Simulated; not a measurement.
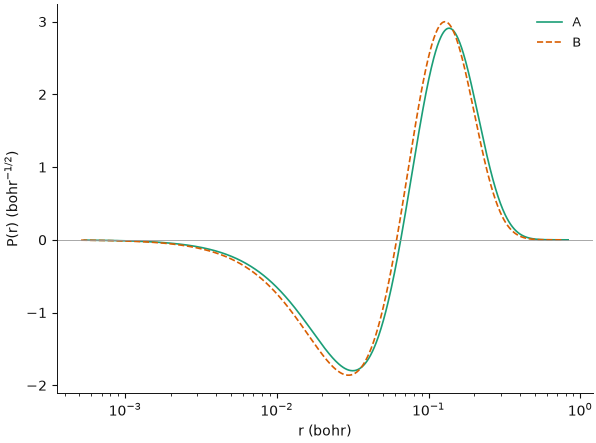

Two nuclei with the same 20 electrons, [Ar] 3d2 (3d3/2: 2), were computed: Cf⁷⁸⁺; Np⁷³⁺. Level of theory: Dirac Kohn-Sham, BLYP, spin-unpolarised, spherical densities, finite nucleus. Computed with the in-house radial solver.

The plot shows P(r) = r R(r) of the 3p3/2 orbital in both runs (large components where relativistic).

Question: Which curve belongs to which run?

Answer: A is Np⁷³⁺ (⟨r⟩ = 0.144 bohr, eigenvalue −9560 eV); B is Cf⁷⁸⁺ (⟨r⟩ = 0.135 bohr, eigenvalue −10.86 keV). The larger nuclear charge pulls the orbital in.

Timing: two timed runs behind this took 0.08 s of wall time each, on one thread (processor not recorded).
